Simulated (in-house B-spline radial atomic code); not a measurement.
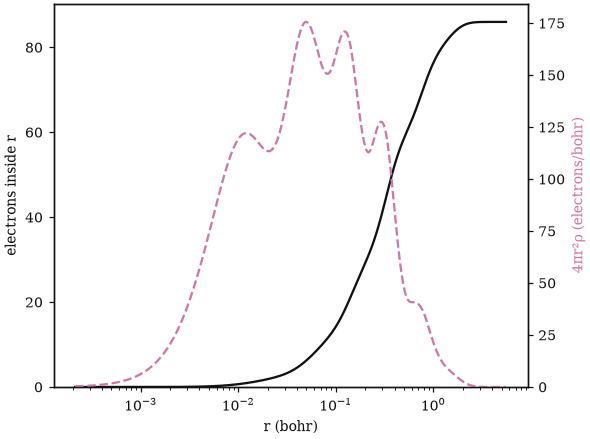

The Pu⁸⁺ ion in the configuration [Xe] 4f14 5d10 5f3 6s2 6p3 (high spin). Method: non-relativistic exchange-only LDA (Slater), spin-polarised, spherical fractional occupations, point nucleus, basis-set limit; computed with an in-house B-spline radial code.

The plot shows the number of electrons inside radius r (solid) and the radial density 4πr²ρ (dashed).

Q: Describe it and give its main numbers.

Answer: The count levels off at 86 electrons. Half of them lie within 0.314 bohr, 90 % within 1.05 bohr and 99 % within 2.01 bohr. The radial density has minima at 0.020, 0.082, 0.22 and 0.61 bohr, where the count stands at 1.9, 11.5, 31.0 and 63.2; these part the shells that the density resolves.

Time and hardware: the calculation behind this took 0.21 s on one thread (processor not recorded).
